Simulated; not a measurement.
```yaml
atoms:
  - { symbol: C, position_ang: [1.1261, -0.2803, -1.5486] }
  - { symbol: C, position_ang: [0.2971, 0.0162, -0.2988] }
  - { symbol: C, position_ang: [-1.0436, -0.7637, -0.3184] }
  - { symbol: C, position_ang: [-3.2993, -0.1633, 2.7411] }
  - { symbol: Al, position_ang: [-2.1896, -0.4759, 1.2082] }
  - { symbol: H, position_ang: [2.0741, 0.2777, -1.5228] }
  - { symbol: H, position_ang: [1.3664, -1.3527, -1.6218] }
  - { symbol: H, position_ang: [0.5863, 0.0119, -2.4631] }
  - { symbol: H, position_ang: [0.1022, 1.1002, -0.2333] }
  - { symbol: H, position_ang: [0.8764, -0.2520, 0.6011] }
  - { symbol: H, position_ang: [-1.6386, -0.5058, -1.2157] }
  - { symbol: H, position_ang: [-0.8661, -1.8546, -0.3817] }
  - { symbol: H, position_ang: [-2.7115, 0.2963, 3.5544] }
  - { symbol: H, position_ang: [-3.7246, -1.1122, 3.1109] }
  - { symbol: H, position_ang: [-4.1307, 0.5155, 2.4842] }
```

Geometry: B3LYP-D3(BJ)/def2-SVP.

Method: isolated molecule in a Gaussian basis; Kohn-Sham density functional theory, functional PBE0.

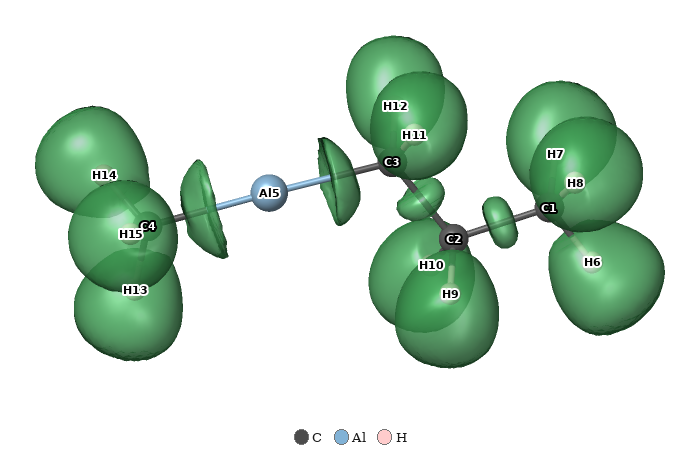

C4H10Al (charge +1). Isosurface of the electron localisation function at 0.85 (green), seen at a tilt. Core shells and regions of very low density are left out.

**Identify the bonds, lone pairs and shells in this picture.**

The surface consists of two regions between bonded Al–C atoms (shared pairs), two regions between bonded C–C atoms (shared pairs) and ten regions around hydrogen nuclei.

Values along some short contacts:
C–C (1.53 Å): the ELF peaks at about 0.95 between the atoms (a shared electron pair). C–Al (1.92 Å): the ELF peaks at about 0.95 between the atoms: a polar covalent bond.

Run time: the run behind this (15 atoms in its input) took 5.4 s on 2 threads of Arm Neoverse V2. Command: `dft run input.yaml --threads 2 --pin off --max-ram 4350MiB --events-out events.jsonl --progress --plain --runs-dir runs`. The host was shared, and the program was a development build.
